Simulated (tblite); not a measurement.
# CH3BF2O (SMILES BC(O)(F)F): IPEA1-xTB

What is the energy change on altering one bond length of CH3BF2O at IPEA1-xTB? 

The calculation is run with tblite 0.8.0.

### Step 1. Starting point

CH3BF2O: 8 atoms, total charge 0, spin state singlet. As SMILES, `BC(O)(F)F`. Geometry: relaxed at GFN2-xTB. This is one conformer, not always the lowest.

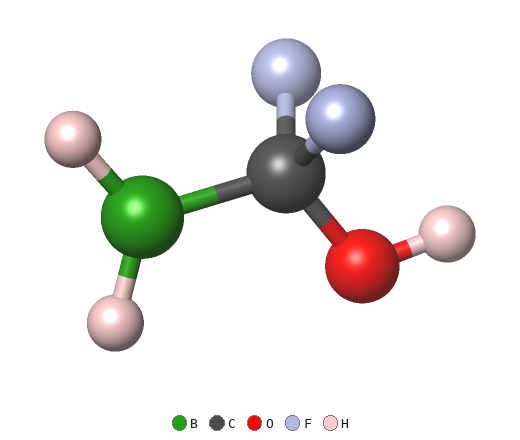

Viewed from a chosen angle; boron green, carbon dark grey, oxygen red, fluorine light blue, hydrogen pink.

### Step 2. Energy and forces at IPEA1-xTB

job.py

```python
"""IPEA1-xTB energy and gradient with ASE"""
import json
import numpy as np
from ase import Atoms
from tblite.ase import TBLite
from ase.units import Debye

atoms = Atoms(
    symbols=["B", "C", "O", "F", "F", "H", "H", "H"],
    positions=[
        [-0.798140, 0.867290, -0.444850],
        [0.316490, -0.198300, 0.025360],
        [-0.052610, -0.997350, 1.040220],
        [0.720350, -0.978410, -1.047410],
        [1.488640, 0.461260, 0.364120],
        [-1.809750, 0.897060, 0.123540],
        [-0.525080, 1.560550, -1.336210],
        [0.660110, -1.612110, 1.275220],
    ],
)
start = atoms.get_positions()

atoms.calc = TBLite(method="IPEA1-xTB", accuracy=0.1, spin_polarization=1.0)
print(f"E: {atoms.get_potential_energy():.6f} eV")
print(f"Dipole: {np.linalg.norm(atoms.get_dipole_moment()) / Debye:.4f} D")
print("Charges:", np.round(atoms.get_charges(), 4))
print("Forces (eV/angstrom):")
for a, F in zip(atoms, atoms.get_forces()):
    print(f"{a.symbol:<2} {F[0]:11.6f} {F[1]:11.6f} {F[2]:11.6f}")
json.dump(dict(energy=atoms.get_potential_energy(), forces=atoms.get_forces().tolist(), dipole=atoms.get_dipole_moment().tolist(), charges=atoms.get_charges().tolist(),
               symbols=atoms.get_chemical_symbols(), start=start.tolist(), final=atoms.positions.tolist()), open("results.json", "w"))
```

Launch:

```bash
$ python job.py
```

Standard output:

```text
------------------------------------------------------------
  cycle        total energy    energy error   density error
------------------------------------------------------------
      1     -20.85660706959  -2.0972512E+01   3.3656332E-01
      2     -21.11442745947  -2.5782039E-01   1.9848439E-01
      3     -21.14437504093  -2.9947581E-02   1.2666088E-01
      4     -21.21470057555  -7.0325535E-02   2.0329517E-02
      5     -21.21767562255  -2.9750470E-03   4.5421801E-03
      6     -21.21779173249  -1.1610993E-04   5.0617913E-04
      7     -21.21779224228  -5.0979627E-07   3.0947462E-04
      8     -21.21779242672  -1.8443829E-07   1.7239557E-05
      9     -21.21779242818  -1.4602719E-09   4.9167577E-06
     10     -21.21779242823  -4.9130477E-11   3.7734426E-07
------------------------------------------------------------

 total:                                   0.012 sec
E: -577.365540 eV
Dipole: 1.2844 D
Charges: [ 0.0655  0.288  -0.2886 -0.1739 -0.1731  0.0176  0.0178  0.2467]
Forces (eV/angstrom):
B     0.642932   -0.713340    0.382549
C     0.095945   -0.214772    0.134217
O    -0.194920   -0.077736    0.191019
F    -0.057760   -0.163783   -0.550701
F     0.286348    0.500865    0.094043
H    -0.787635    0.097758    0.366119
H     0.190804    0.453131   -0.592084
H    -0.175713    0.117876   -0.025161
```

Wall time 0.41 s (1 thread of Intel Xeon at 2.70GHz, shared host).

### Step 3. The distorted shape, same level

geom.xyz

```xyz
8

B     -1.149807     0.669410    -0.546484
C     -0.035177    -0.396180    -0.076274
O     -0.404277    -1.195230     0.938586
F      0.368683    -1.176290    -1.149044
F      1.488640     0.461260     0.364120
H     -2.161417     0.699180     0.021906
H     -0.876747     1.362670    -1.437844
H      0.308443    -1.809990     1.173586
```

job.py

```python
# IPEA1-xTB energy and gradient
import json
import numpy as np
from tblite.interface import Calculator
from tblite.interface import symbols_to_numbers

symbols = list(map(str, np.loadtxt("geom.xyz", skiprows=2, usecols=0, dtype=str, ndmin=1)))
numbers = np.array(symbols_to_numbers(symbols))
positions = np.loadtxt("geom.xyz", skiprows=2, usecols=(1, 2, 3), ndmin=2) / 0.52917721

tb = Calculator("IPEA1-xTB", numbers, positions, charge=0, uhf=0)
tb.set("verbosity", 0)
tb.set("accuracy", 0.1)
tb.add("spin-polarization", 1.0)
wfn = tb.singlepoint()

print(f"E(total): {wfn.get('energy') * 627.5095:.8f} kcal/mol")
eps = np.atleast_2d(wfn.get("orbital-energies")) * 27.211386
occ = np.atleast_2d(wfn.get("orbital-occupations"))
filled = occ.sum(axis=0) if eps.shape[0] == 1 else occ[0]
homo = np.nonzero(filled > 0.5)[0].max()
print(f"HOMO {eps[0, homo]:.4f} eV")
if homo + 1 < eps.shape[1]:
    print(f"LUMO {eps[0, homo + 1]:.4f} eV, gap {eps[0, homo + 1] - eps[0, homo]:.4f} eV")
mu = wfn.get("dipole") * 2.541746
print(f"|mu|: {np.linalg.norm(mu):.4f} D, components " + " ".join(f"{c:.4f}" for c in mu))
q = wfn.get("charges")
g = wfn.get("gradient")
print("atom     charge      dE/dx        dE/dy        dE/dz   (Eh/bohr)")
for i, s in enumerate(symbols):
    print(f"{s:<2}{i + 1:<3} {q[i]:9.4f} {g[i, 0]:12.7f} {g[i, 1]:12.7f} {g[i, 2]:12.7f}")
print(f"gradient norm {np.linalg.norm(g):.6f} Eh/bohr")
out = {k: np.asarray(wfn.get(k)).tolist() for k in ("energy", "gradient", "charges", "dipole", "orbital-energies", "orbital-occupations")}
out.update(symbols=symbols, positions=(positions * 0.529177210903).tolist())
json.dump(out, open("results.json", "w"))
```

Launch:

```bash
$ python job.py
```

Standard output:

```text
E(total): -13288.30093010 kcal/mol
HOMO -14.0427 eV
LUMO -9.9719 eV, gap 4.0708 eV
|mu|: 3.6297 D, components -3.0523 -1.9129 0.4461
atom     charge      dE/dx        dE/dy        dE/dz   (Eh/bohr)
B 1      0.0778   -0.0296469    0.0083633   -0.0100802
C 2      0.2768   -0.0203571    0.0245399   -0.0171600
O 3     -0.2272   -0.0335714   -0.0409210    0.0240806
F 4     -0.1241   -0.0058666   -0.0276446   -0.0242438
F 5     -0.3239    0.0726694    0.0406817    0.0211207
H 6      0.0313    0.0140895    0.0007784   -0.0077791
H 7      0.0221   -0.0034882   -0.0082110    0.0118970
H 8      0.2672    0.0061712    0.0024133    0.0021648
gradient norm 0.122641 Eh/bohr
```

Wall time 0.21 s (1 thread of Intel Xeon at 2.70GHz, shared host).

### Step 4. Results

Level: IPEA1-xTB.

| quantity | value |
| --- | --- |
| first shape: total energy | -21.21779 Eh |
| first shape: dipole moment | 1.28 D |
| first shape: largest force on an atom | 1.034 eV/Å |
| distorted shape: total energy | -21.17625 Eh |
| distorted shape: dipole moment | 3.63 D |
| distorted shape: HOMO energy | -14.04 eV |
| distorted shape: LUMO energy | -9.97 eV |
| distorted shape: HOMO–LUMO gap | 4.07 eV |
| distorted shape: largest force on an atom | 4.418 eV/Å |
| energy change with the C2–F5 bond stretched from 1.387 to 1.803 Å | 1.130 eV |

With the C2–F5 bond stretched from 1.387 to 1.803 Å the energy rises by 1.13 eV (109 kJ/mol). The first shape isn't relaxed at this level, so the change isn't measured from a minimum. The largest force (first shape) is 1.03 eV/Å: the shape isn't a stationary point for this species at this level. Mulliken charges (first shape) run from -0.29 on O3 to +0.29 on C2.
